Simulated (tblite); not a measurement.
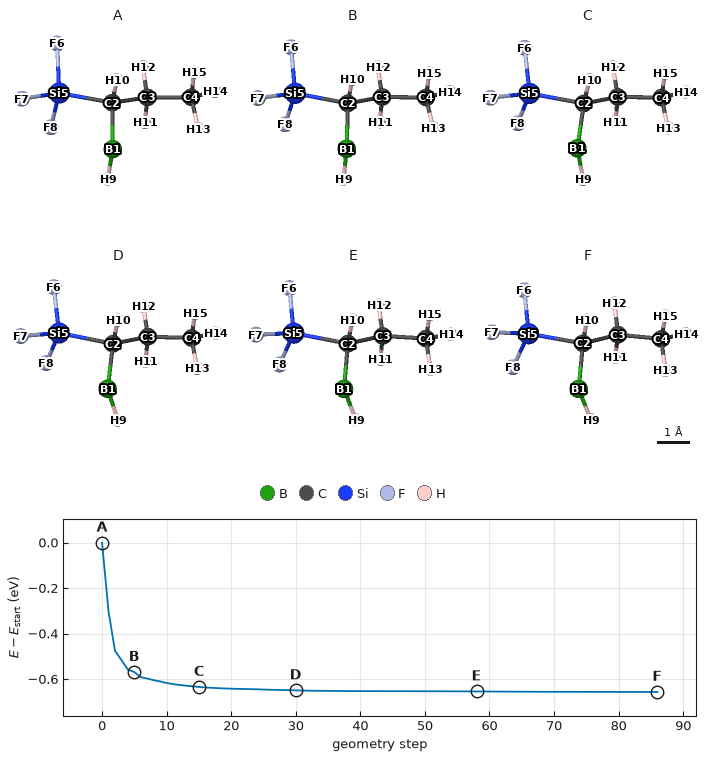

Frames of a relaxation of C3H7BF3Si (multiplicity 2), marked on the history of the run. Style: ball-and-stick. Shown at a tilt.

Level of theory: GFN2-xTB geometry optimisation, gas phase (tblite 0.8.0). 

> What happens along the run?

The largest move after the best rigid fit is that of H9, 0.41 Å. By element the largest moves are H 0.41 Å, F 0.32 Å, B 0.19 Å, C 0.09 Å, Si 0.03 Å. Near-neighbour distances that change, for instance: Si5–F6 1.693 → 1.592 Å, Si5–F7 1.677 → 1.589 Å, B1–C2 1.610 → 1.545 Å, C3–H12 1.117 → 1.093 Å. Bond angles that change, for instance: C2–B1–H9 120.4° → 127.6°, B1–C2–Si5 108.4° → 101.5°, B1–C2–C3 111.2° → 117.2°. Among other motions, groups turn about B1–C2 by about 40°. The energy falls by 0.656 eV in 86 geometry steps. Cost: 0.44 s on 1 thread of Arm Neoverse V2, with other jobs on the host. From step 0 to 5: F6 moves most (0.13 Å), energy −0.569 eV. From step 5 to 15: H9 moves most (0.15 Å), energy −0.066 eV. From step 15 to 30: H9 moves most (0.16 Å), energy −0.015 eV. From step 30 to 58: H9 moves most (0.09 Å), energy −0.005 eV. From step 58 to 86: F6 moves most (0.13 Å), energy −0.002 eV.

```
step  E − E(0), eV
   0        0.0000
   1       -0.3010
   2       -0.4751
   3       -0.5161
   4       -0.5579
   5       -0.5690
   6       -0.5914
   7       -0.5974
   8       -0.6049
   9       -0.6102
  10       -0.6169
  14       -0.6318
  18       -0.6398
  22       -0.6435
  26       -0.6469
  30       -0.6495
  34       -0.6516
  38       -0.6525
  42       -0.6529
  46       -0.6532
  50       -0.6534
  54       -0.6538
  58       -0.6543
  62       -0.6549
  66       -0.6555
  70       -0.6559
  74       -0.6561
  78       -0.6562
  82       -0.6563
  86       -0.6564
```
